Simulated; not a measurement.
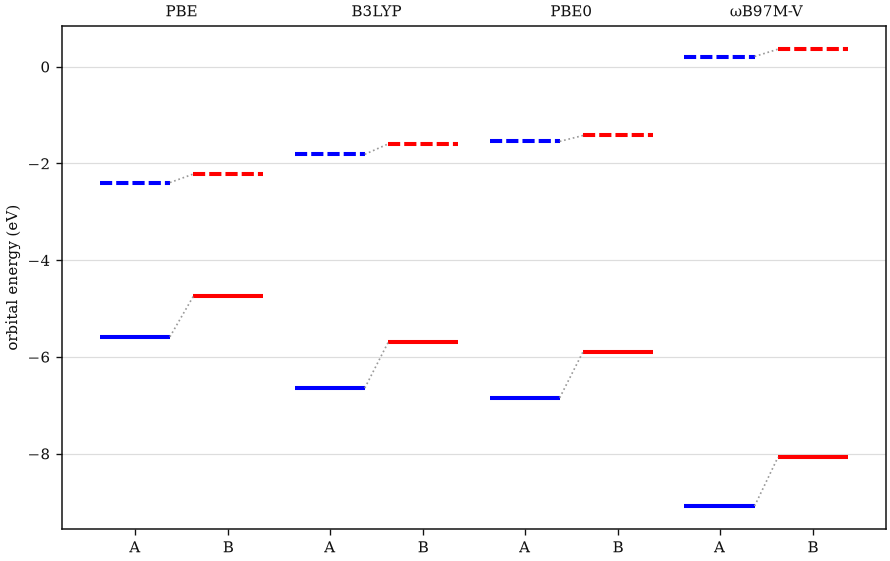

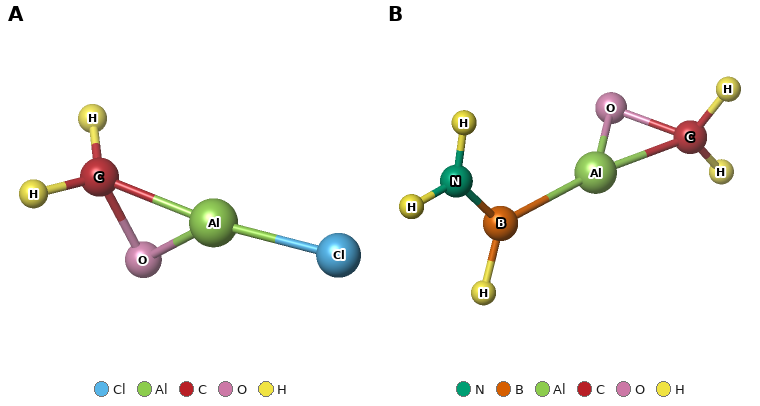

One change: A, CH₂AlClO (SMILES [Cl][Al]1[CH2][O]1), becomes B, CH₅AlBNO (SMILES N[BH][Al]1[CH2][O]1). Cl on Al is replaced by BNH₃ (bound through B). HOMO (solid) and LUMO (dashed) computed in def2-TZVPP at PBE0-D4/def2-TZVP geometries, both minima by their frequencies, gas phase. Empty levels above zero depend strongly on the basis.

> What does the change do to HOMO and LUMO?

PBE: the HOMO rises by 0.84 eV, the LUMO rises by 0.18 eV, and the separation goes from 3.19 to 2.53 eV. B3LYP: the HOMO rises by 0.95 eV, the LUMO rises by 0.22 eV, and the separation goes from 4.83 to 4.10 eV. PBE0: the HOMO rises by 0.95 eV, the LUMO rises by 0.12 eV, and the separation goes from 5.30 to 4.47 eV. ωB97M-V: the HOMO rises by 1.01 eV, the LUMO rises by 0.15 eV, and the separation goes from 9.29 to 8.44 eV.

> Do the functionals agree on the effect?

They agree on the direction for both levels; the HOMO shift lies between 0.84 and 1.01 eV and the LUMO shift between 0.12 and 0.22 eV, while the separations themselves differ by up to 6.1 eV between functionals.

Known limits of this run: one conformer of each flexible molecule.
